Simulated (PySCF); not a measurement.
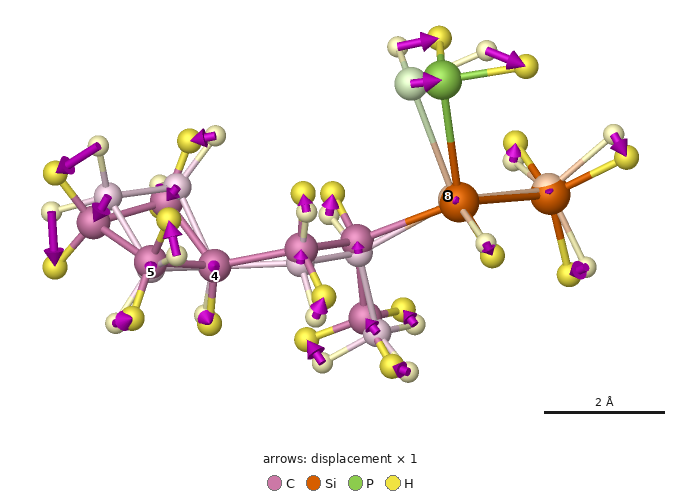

This is a relaxation of C₇H₁₉PSi₂. The starting structure is drawn faded, the final one solid; purple arrows show the displacements, at their true length. The two geometries are superimposed by the best rigid fit.

A ball-and-stick model, seen at a tilt.

The start comes from GFN2-xTB.

These are results of PBE0-D3(BJ)/def2-SVP geometry optimisation, gas phase in PySCF 2.14.0, density-fitted response routines, not measurements. 

> Atoms of which element are displaced furthest, and by how much?

Hydrogen: up to 1.01 Å, against 0.55 Å for carbon.

> Describe the change and its energy.

The energy falls by 5.40 kcal/mol in 11 geometry steps. The largest force component goes from 1 to 0.02 eV/Å. An H atom moves most after the best rigid fit: 1.01 Å. By element the largest moves are H 1.01 Å, C 0.55 Å, P 0.54 Å, Si 0.09 Å. Near-neighbour distances that change, for instance: H–P 1.381 → 1.429 Å, H–Si 1.464 → 1.497 Å, P–Si 2.255 → 2.276 Å, C–Si 1.922 → 1.903 Å. Bond angles that change, for instance: Si–Si–P 116.5° → 110.7°, C–Si–P 103.8° → 108.4°, Si–Si–H 112.8° → 109.4°. The run took roughly 10 core-minutes on a shared host.
